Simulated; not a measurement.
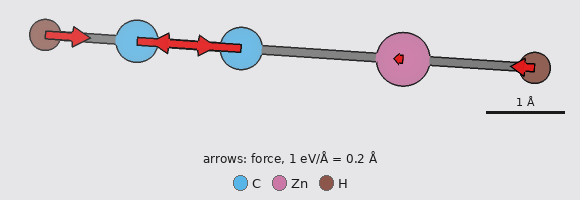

Starting geometry of C₂H₂Zn with the computed forces as red arrows. Style: ball-and-stick. Shown at a tilt.

Computed with RKS PBE-D4/def2-SVP.

The input:
```yaml
crystal:
  periodic: [false, false, false]
  atoms:
    - {symbol: C, position_ang: [-1.657354, -0.590818, -0.041094]}
    - {symbol: C, position_ang: [-0.379760, -0.138255, -0.008077]}
    - {symbol: Zn, position_ang: [1.604789, 0.570470, 0.040541]}
    - {symbol: H, position_ang: [-2.783040, -0.989041, -0.070433]}
    - {symbol: H, position_ang: [3.215365, 1.147644, 0.079063]}
basis:
  gaussian: {orbitals: def2-SVP}
hamiltonian: {xc: pbe, dispersion: d4}
relax: {f_tol: 0.03, max_steps: 250}
```

Launched with:
```bash
dft run in.yaml --threads 2 --pin off --events-out ev --progress --plain --max-ram 4352MiB
```

Is this structure relaxed? If not, where do the atoms go?

Answer. It isn't relaxed: the largest force vector, on C2, is 5.97 eV/Å. The final displacements follow the starting forces only in part (cosine between the two patterns 0.48). H5 moves most after the best rigid fit: 0.35 Å. Largest moves by element: H 0.35 Å, C 0.18 Å, Zn 0.17 Å. Some distances before and after: C2–Zn3 2.108 → 1.887 Å, Zn3–H5 1.711 → 1.534 Å, C1–C2 1.356 → 1.232 Å, C1–H4 1.194 → 1.083 Å. Over 4 geometry steps the energy falls by 118.5 kJ/mol. Largest force component: 5.6 eV/Å at the start, 0.011 eV/Å at the end.

The run behind this (5 atoms in its input) took 3.3 s of wall time on 2 threads of Intel Xeon 6975P-C. The host was shared, so the time is rough. The program was a development build.
